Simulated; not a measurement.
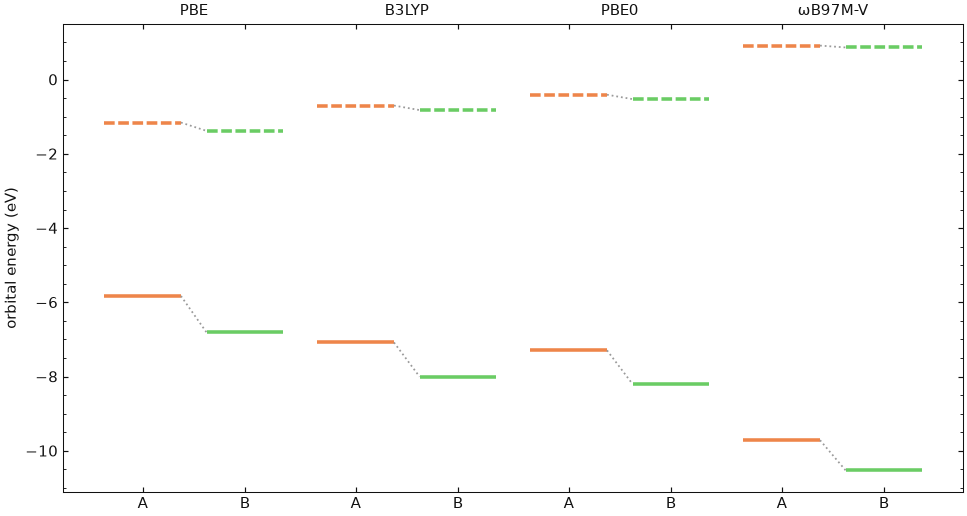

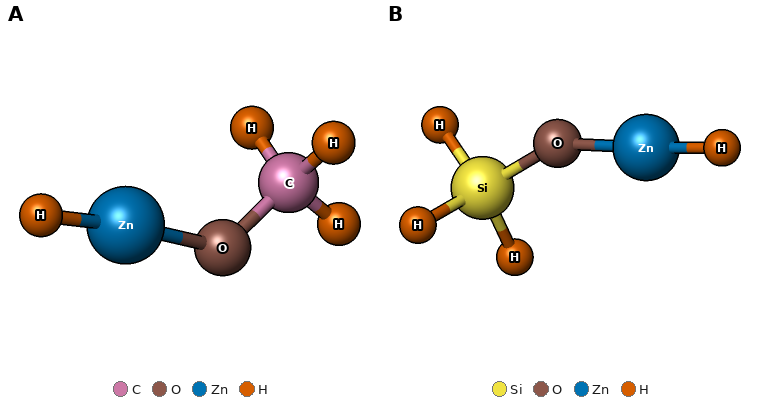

One change: A, CH₄OZn (SMILES C[O][ZnH]), becomes B, ZnSiH₄O (SMILES [SiH3][O][ZnH]). CH₃ on O is replaced by SiH₃. HOMO (solid) and LUMO (dashed) computed in def2-TZVPP at PBE0-D4/def2-TZVP geometries, both minima by their frequencies, gas phase. Empty levels above zero depend strongly on the basis.

What does the change do to HOMO and LUMO?

Answer. PBE: the HOMO falls by 0.98 eV, the LUMO falls by 0.23 eV, and the separation goes from 4.67 to 5.43 eV. B3LYP: the HOMO falls by 0.92 eV, the LUMO falls by 0.12 eV, and the separation goes from 6.38 to 7.18 eV. PBE0: the HOMO falls by 0.91 eV, the LUMO falls by 0.12 eV, and the separation goes from 6.89 to 7.68 eV. ωB97M-V: the HOMO falls by 0.81 eV, the LUMO falls by 0.05 eV, and the separation goes from 10.63 to 11.39 eV.

Do the functionals agree on the effect?

Answer. They agree on the direction for both levels; the HOMO shift lies between −0.98 and −0.81 eV and the LUMO shift between −0.23 and −0.05 eV, while the separations themselves differ by up to 6.0 eV between functionals.
